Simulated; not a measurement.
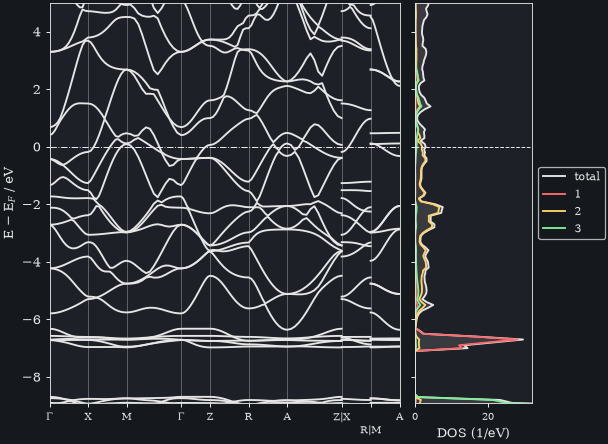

Band structure and density of states. Energies are counted from the Fermi level. The partial curves are projected on Löwdin-orthogonalised atomic shells; they sum to less than the total at higher energies, where shells without a projector contribute.

System: ZnCd2S3, space group P4mm (No. 99), 6 atoms in the cell.

Level of theory: DFT PBE, scalar-relativistic, plane waves, PAW, no spin polarisation, 8×8×6 k mesh, Gaussian smearing of 0.1 eV.

Assign each number in the legend. The candidates: Cd, S, Zn.

Answer. 1 is Zn; 2 is S; 3 is Cd.

Does this material conduct, going by its bands?

Answer. A metal: bands cross the Fermi level along this path.

The structure is an invented one, so it need not be a known or stable phase.

Time and hardware: the PBE single point behind this (6 atoms in its input) took 5.3 min of wall time on one thread of Intel Xeon at 2.5 GHz (Skylake/Cascade Lake), with a peak memory of 0.85 GiB. The host was shared with other jobs. The program was a development build.
